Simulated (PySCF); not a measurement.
# C2H10B2N2: NMR shielding calculation

- system: C2H10B2N2, SMILES CB(C)NBN
- method: GIAO PBE0/pcSseg-1 NMR shielding, non-relativistic, gas phase (PySCF 2.14.0)

Some settings of this run were made unusual or wrong on purpose. The geometry comes from this level: GFN2-xTB. Figures and captions count atoms from 1; the log counts them from 0 in places.

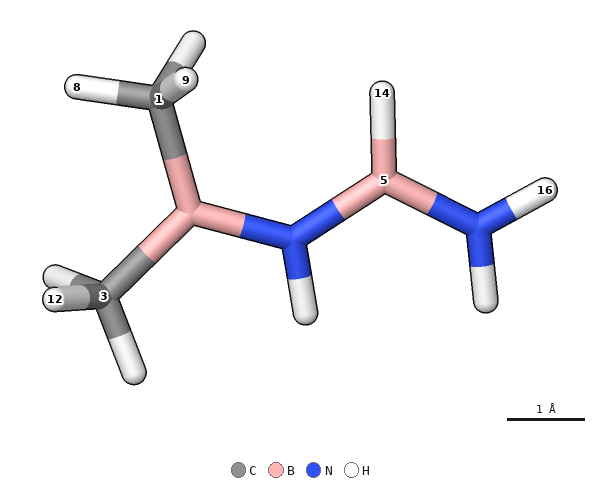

Fig. 1: The structure as given in the input (stick view, seen at a tilt; atoms are numbered from 1 in the order of the input). Bond lengths as drawn: B–C 1.59 Å, B–H 1.17 Å, B–N 1.39 to 1.43 Å, C–H 1.09 Å and H–N 1.00 to 1.01 Å.

### The input
```
{"job": {"kind": "nmr", "xc": "PBE0", "basis": "pcSseg-1", "pop": false, "grid": 0, "scf": {"max_cycle": 76}}, "charge": 0, "multiplicity": 1}
C     -1.447498     1.244554     0.174966
B     -0.786952    -0.184934    -0.032194
C     -1.719671    -1.461211    -0.213860
N      0.609625    -0.343395    -0.054249
B      1.665735     0.612044     0.088806
N      2.988392     0.175261     0.028962
H     -1.040800     1.978739    -0.516168
H     -2.527780     1.232885     0.051003
H     -1.240740     1.620740     1.175103
H     -1.175613    -2.403293    -0.258730
H     -2.302359    -1.380390    -1.130569
H     -2.441705    -1.537541     0.597475
H      0.934639    -1.292777    -0.190388
H      1.444670     1.746836     0.256462
H      3.253666    -0.785449    -0.111261
H      3.778793     0.786873     0.123233
```

The first line tells a small driver script what to run in PySCF; the rest is the geometry in Å.

Command:
```bash
OMP_NUM_THREADS=1 python <driver script> task.json out
```

### What the program printed
```
final grid: 12672 points
cycle   1  E = -241.1300992574  dE =  4.739e-01  |g| = 6.052e-01  |ddm| = 3.274e+00
cycle   2  E = -241.1111628409  dE =  1.894e-02  |g| = 6.866e-01  |ddm| = 1.025e+00
cycle   3  E = -241.2215552705  dE = -1.104e-01  |g| = 5.829e-02  |ddm| = 5.431e-01
cycle   4  E = -241.2221805284  dE = -6.253e-04  |g| = 2.536e-02  |ddm| = 5.288e-02
cycle   5  E = -241.2223173029  dE = -1.368e-04  |g| = 5.291e-03  |ddm| = 1.815e-02
cycle   6  E = -241.2223239517  dE = -6.649e-06  |g| = 1.493e-03  |ddm| = 4.960e-03
cycle   7  E = -241.2223244083  dE = -4.566e-07  |g| = 4.769e-04  |ddm| = 1.147e-03
cycle   8  E = -241.2223244545  dE = -4.621e-08  |g| = 1.035e-04  |ddm| = 3.437e-04
cycle   9  E = -241.2223244570  dE = -2.489e-09  |g| = 1.637e-05  |ddm| = 9.138e-05
cycle  10  E = -241.2223244570  dE = -6.344e-11  |g| = 4.606e-06  |ddm| = 1.796e-05
converged SCF energy = -241.2223244570

GIAO shielding tensors (ppm)
atom      isotropic    diamagn.    paramagn.     s11        s22        s33       span
  0 C      183.164     252.823     -69.659    174.844    183.645    191.004     16.160
  1 B       48.270     190.386    -142.116      3.709     28.553    112.547    108.837
  2 C      175.139     253.515     -78.375    164.685    165.762    194.971     30.286
  3 N      110.884     322.086    -211.202      1.557    140.046    191.048    189.492
  4 B       74.283     196.988    -122.704     43.137     65.216    114.496     71.359
  5 N      182.458     316.838    -134.380    111.571    205.569    230.234    118.663
  6 H       31.107      31.823      -0.716     26.574     29.949     36.797     10.223
  7 H       31.317      30.956       0.361     27.148     30.241     36.561      9.413
  8 H       31.253      31.416      -0.163     27.073     29.569     37.118     10.045
  9 H       31.748      32.162      -0.414     27.649     30.305     37.290      9.642
 10 H       31.005      30.544       0.461     27.565     29.122     36.328      8.763
 11 H       30.981      30.599       0.382     27.310     29.469     36.163      8.853
 12 H       26.611      34.995      -8.384     22.186     27.981     29.666      7.480
 13 H       27.152      32.471      -5.319     24.717     26.866     29.872      5.155
 14 H       28.866      31.363      -2.497     23.585     26.836     36.178     12.594
 15 H       28.448      28.907      -0.459     23.080     25.281     36.981     13.901
```

### Outcome

```csv
quantity,value
outcome,converged
total energy,−241.222324 hartree
HOMO,−7.52 eV
LUMO,0.42 eV
dipole moment,2.46 D
"isotropic shielding, C",175.1 to 183.2 ppm
"isotropic shielding, B",48.3 to 74.3 ppm
"isotropic shielding, N",110.9 to 182.5 ppm
"isotropic shielding, H",26.6 to 31.7 ppm
hardware,"1 CPU thread, shared host"
wall time,12 s
peak memory,0.73 GiB
```

Some settings of this run were drawn to be unusual or wrong; see grid = 0. It converged; results that depend on the unusual settings are not reference values.

Hardware used: one thread of Arm Neoverse V1. The machine was shared with other jobs.
